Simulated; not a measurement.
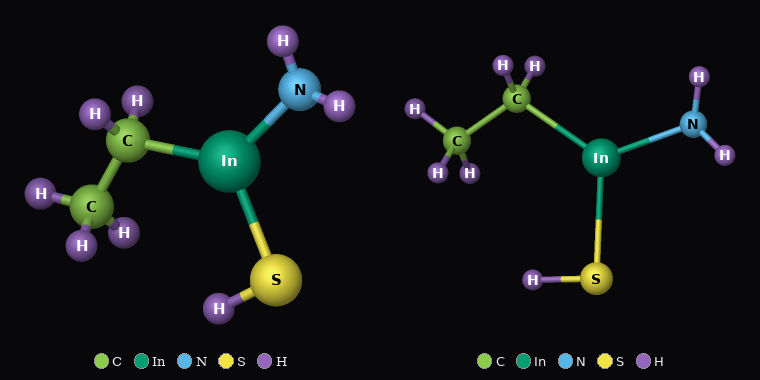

Simulated data, not a measurement (program: the program).

The same structure drawn twice, from different directions.

Description:

The molecule is C₂H₈InNS. Its SMILES string is `C[CH2][In]([NH2])[SH]`. Coordination, clear cases only: 2 C tetrahedral; 1 In trigonal planar; 1 S bent.

Cost: the PBE0-D4/def2-TZVP relaxation behind this (13 atoms in its input) took 22 s of wall time on one NVIDIA H100 GPU, with 2 threads of AMD EPYC 7R13. The host and GPU were shared, and the program was a development build.
